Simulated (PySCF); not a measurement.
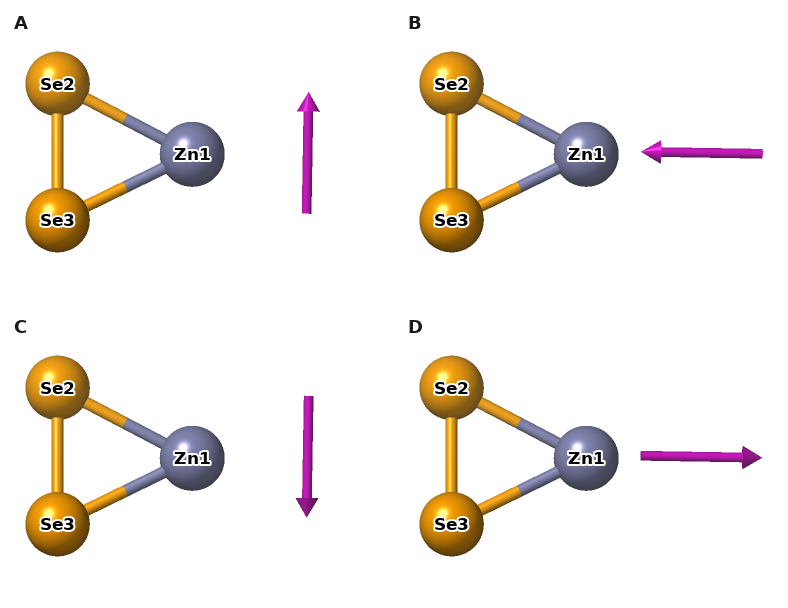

The same molecule four times, each with an arrow. Charge 0, triplet. The geometry was computed by an optimisation with PBE0/def2-SVP. Properties computed with UKS-based PBE0, Zn def2-SVP, Se def2-SVP; non-relativistic; density fitting (PySCF 2.14.0).

Which arrow points along the dipole moment, from the negative to the positive end?

D. The dipole moment is 1.95 D; it points from the side of Se2, Se3 to the side of Zn1 (the outermost atoms at the two ends).

The spin state was imposed, and no run here compares it with a lower spin, which may lie lower.

Timing: the PySCF run behind this (3 atoms in its input) took 61 s of wall time on 2 threads of Arm Neoverse V2. The host was shared, so the time is rough.
